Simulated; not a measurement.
H4O2Si···HCl

Input

```
crystal:
  periodic: [false, false, false]
  atoms:
    - { symbol: Si, position_ang: [-0.034062, -0.154879, -0.070657] }
    - { symbol: H, position_ang: [0.002421, -0.092542, 1.397535] }
    - { symbol: O, position_ang: [1.47111, -0.287112, -0.701367] }
    - { symbol: H, position_ang: [1.828491, -1.1435, -0.876363] }
    - { symbol: H, position_ang: [-0.668136, 1.048221, -0.611569] }
    - { symbol: O, position_ang: [-0.883242, -1.511121, -0.471837] }
    - { symbol: H, position_ang: [-1.368213, -1.997658, 0.174459] }
    - { symbol: Cl, position_ang: [1.298018, 2.497436, 1.466469] }
    - { symbol: H, position_ang: [0.915212, 1.390154, 2.07293] }
basis:
  gaussian: { orbitals: def2-SVP }
hamiltonian:
  xc: hf
relax:
  f_tol: 0.03
  max_steps: 50
output:
  orbitals: {}
```

Launched as:

```sh
dft run input.yaml --threads 1 --pin off --max-ram 2048MiB --backend cpu --events-out ev --progress --plain --runs-dir out
```

The fields are those of the run's last geometry, not of the input's.

Computed with RHF/def2-SVP.

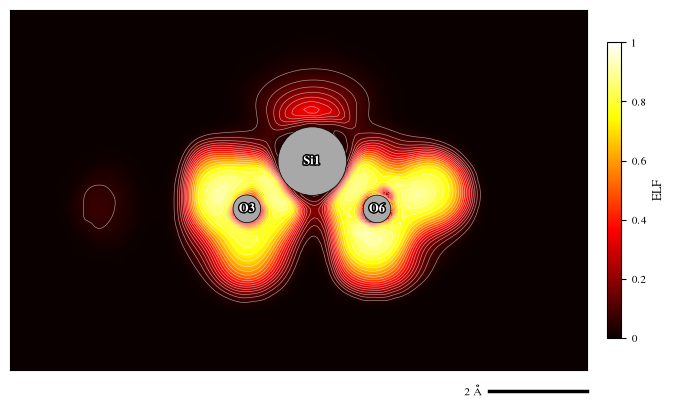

Figure 1. Electron localisation function on the plane of atoms O3, Si1 and O6. Grey discs cover the atomic cores.

Q: What do the fields say about this system?

A:
- The plane passes through Si and O nuclei.
- Si–O (1.64 Å): the ELF peaks at about 0.90 between the atoms: a shared but strongly polarised pair.
- The ELF also peaks beside O6 and O3, away from the bonds: lone-pair regions.

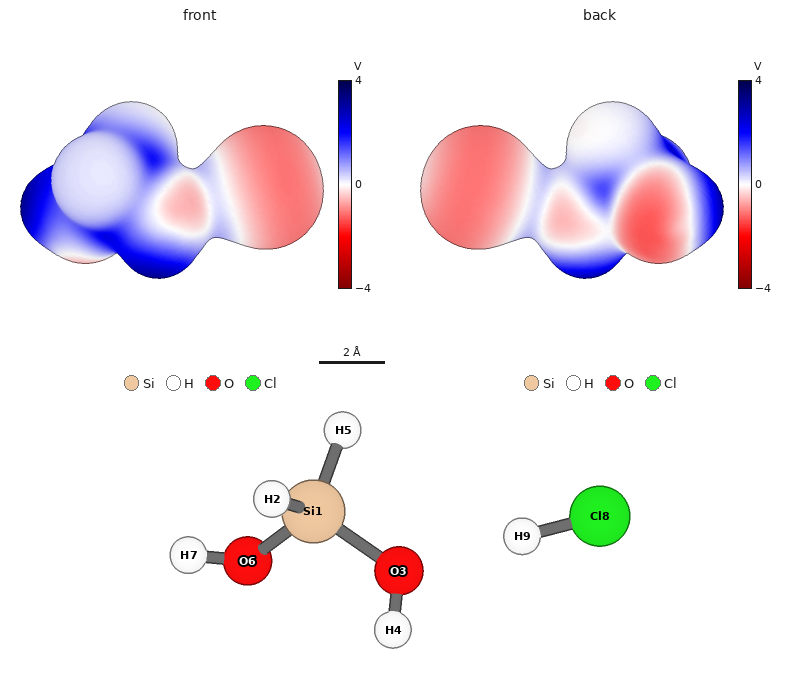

Figure 2. The molecular electrostatic potential painted on the density surface at 0.002 e/bohr³, seen from the front and from behind; the colour scale runs from red (negative) to blue (positive). The bare structure is drawn below in the same view.

Q: Where is the surface potential most negative and most positive?

A: The most negative region (about −1.3 V) lies over O6, the most positive (about +3.1 V) over H4 and H7. O6 is a likely acceptor of a hydrogen bond.

Time and hardware: the run behind this (9 atoms in its input) needed 60 s of wall time on one thread of Arm Neoverse V2, with a peak memory of 0.16 GiB. The host was shared, so the time is rough. The program was a development build.
